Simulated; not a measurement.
# How bonds meet in amorphous Ga₂O₃

Amorphous Ga₂O₃ at 4.75 g/cm³. 80 atoms were held at 2800 K for 0.7 ps with the machine-learned potential MACE-MP-0b2 and cooled to 300 K within 2.7 ps, which gives the atoms little time to settle. After that the atoms were relaxed with PBE in the fixed cell. The density was set from the start. At this density PBE finds a pressure of −1.7 GPa: the cell would rather shrink.

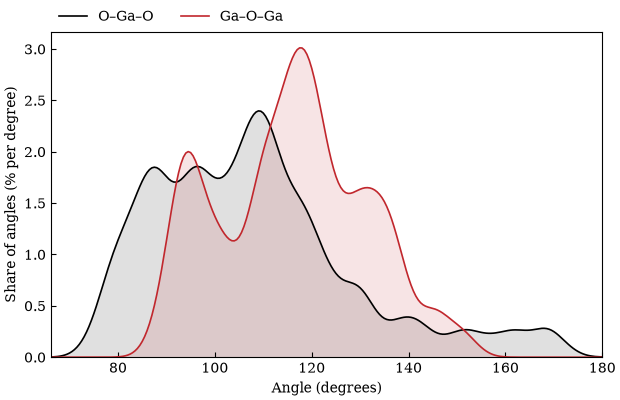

The O–Ga–O angles average 108.1° with a standard deviation of 20.9°; 23 of the 32 Ga atoms have four neighbours, 8 five and 1 six, counted to 2.3 Å. The Ga–O–Ga angles average 116.0° with a standard deviation of 15.2°. The curves are smoothed by 3°.

Values given without a source come from calculations.

Run time: 92 s on 4 threads of Arm Neoverse V2, shared host (relaxation of atoms, PBE, Ga2O3, 80 atoms, k-mesh 1×1×1, cutoff 420 eV).
